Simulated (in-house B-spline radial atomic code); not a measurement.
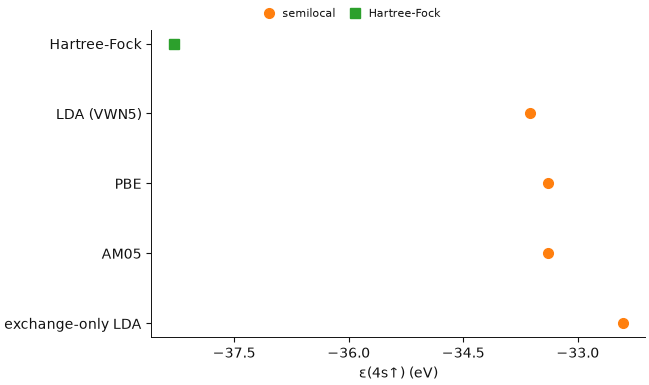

The As²⁺ ion; electrons: [Ar] 3d10 4s2 4p1 (high spin). All runs are non-relativistic, spin-polarised and spherical, computed with an in-house B-spline radial code. Hartree-Fock is the average over the configuration. The plot shows the eigenvalue (eV) of the 4s up orbital by 5 methods.

Question: Rank the methods.

Answer: The deepest is Hartree-Fock (−38.3) and the shallowest exchange-only LDA (−32.4), a spread of 5.88 eV. In order (eV): Hartree-Fock (−38.3), LDA (VWN5) (−33.6), PBE (−33.4), AM05 (−33.4), exchange-only LDA (−32.4). On the whole, exact exchange removes self-interaction and deepens occupied levels.

Run times: 5 timed runs behind this took 0.15 to 0.39 s of wall time each (median 0.16 s), on one thread (processor not recorded).
